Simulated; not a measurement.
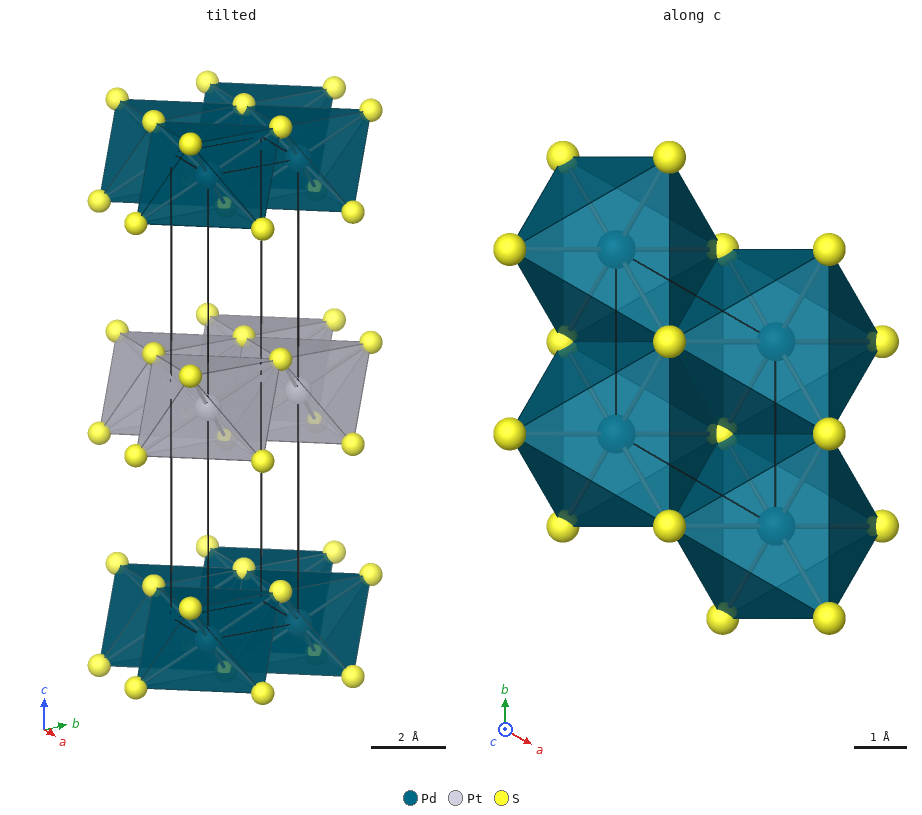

Polyhedral representation of a periodic structure, projected slightly off an axis and along the c axis. The conventional unit cell is drawn as a box. Some neighbours outside the box are added.

PdPtS4, space group P-3m1 (No. 164), a = 3.567 Å, b = 3.567 Å, c = 12.891 Å, α = 90.00°, β = 90.00°, γ = 120.00°. The initial geometry was a structure type filled with these elements by a generator (whether the compound takes this form wasn't checked). Earlier steps of the study may have refined or changed the cell and positions. It was run through an electronic-structure code as a DFT input.

This one geometry was computed with an electronic-structure code (DFT, plane waves, PAW) at three levels of theory: HSE06, PBE with spin-orbit coupling and PBE.

Question: Which level gives the highest pressure at this volume, and what does that say about its equilibrium volume?

Answer: Highest: PBE with spin-orbit coupling (0.0 GPa) and PBE (0.0 GPa), which points to the largest equilibrium volume. Lowest, with the smallest volume: HSE06 (-3.5 GPa). Levels within 0.5 GPa of each other can't be told apart.

Question: How does the band gap change with the level of theory?

Answer: PBE with spin-orbit coupling: a gap of 1.04 eV, indirect; PBE: a gap of 1.05 eV, indirect; HSE06: a gap of 1.71 eV, indirect.

Question: Collect the results in a table.

Answer:
| level | cutoff (eV) | k-mesh of the run's cell | gap (eV) | pressure (GPa) |
| --- | --- | --- | --- | --- |
| HSE06 | 420 | 6×6×2 | 1.71 | -3.5 |
| PBE with spin-orbit coupling | 420 | 12×12×2 | 1.04 | 0.0 |
| PBE | 420 | 12×12×2 | 1.05 | 0.0 |

Gaps are taken on the k-mesh, the band path or extra points of each run.

Wall-clock times with 6 atoms in the input: PBE single point, 1.7 min; PBE single point with spin-orbit coupling, 2.9 min; HSE06 single point, 18 min. They ran on one thread of Intel Xeon Platinum 8488C (Sapphire Rapids). Launch command: `dft run input.yaml --threads 1 --pin off --max-ram 2560MiB --backend cpu --events-out ev --progress --plain --runs-dir out`. This isn't a like-for-like benchmark. The hosts were shared, and the program was a development build.
